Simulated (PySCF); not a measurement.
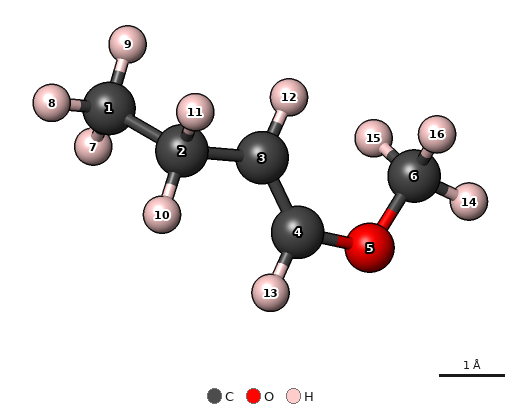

C₅H₁₀O, before the relaxation. A ball-and-stick model, seen at a tilt.

The start comes from GFN2-xTB.

Level of theory: PySCF 2.14.0, density-fitted response routines, PBE0-D3(BJ)/def2-SVP geometry optimisation, gas phase.

```xyz
16

C    -1.9049    0.4240   -1.4680
C    -1.6329    0.0209   -0.0188
C    -0.1706    0.0703    0.2995
C     0.5245   -0.9996    0.6574
O     1.8439   -1.0950    0.9700
C     2.6086    0.0840    0.9166
H    -1.4040   -0.2586   -2.1505
H    -2.9721    0.4005   -1.6762
H    -1.5399    1.4306   -1.6594
H    -2.0133   -0.9864    0.1581
H    -2.1694    0.7061    0.6441
H     0.2932    1.0407    0.2027
H     0.0619   -1.9735    0.7480
H     3.6217   -0.1992    1.1973
H     2.6143    0.5095   -0.0922
H     2.2316    0.8344    1.6192
```

> Predict the outcome.

H12 moves most after the best rigid fit: 0.047 Å. By element the largest moves are H 0.047 Å, C 0.025 Å, O 0.020 Å. Among the contacts that change: C3–H12 1.080 → 1.095 Å, C3–C4 1.325 → 1.340 Å, C4–O5 1.359 → 1.344 Å, C1–H7 1.087 → 1.101 Å. Bond angles that change, for instance: H10–C2–H11 108.0° → 105.8°. After 6 geometry steps the energy has fallen by 4.55 kJ/mol. The largest force component goes from 1.2 to 0.013 eV/Å.

Final geometry:

```xyz
16

C    -1.9159    0.4279   -1.4715
C    -1.6174    0.0239   -0.0310
C    -0.1593    0.0738    0.3076
C     0.5382   -1.0100    0.6753
O     1.8425   -1.0967    0.9897
C     2.6025    0.0752    0.9188
H    -1.4186   -0.2509   -2.1816
H    -2.9971    0.4092   -1.6797
H    -1.5541    1.4473   -1.6823
H    -2.0034   -0.9923    0.1582
H    -2.1777    0.6900    0.6506
H     0.3349    1.0473    0.2236
H     0.0600   -1.9918    0.7594
H     3.6306   -0.1893    1.1976
H     2.6013    0.4987   -0.1021
H     2.2257    0.8466    1.6150
```

The PBE0-D3(BJ)/def2-SVP geometry optimisation behind this (16 atoms in its input) needed 44 s of wall time on one thread (processor not recorded).
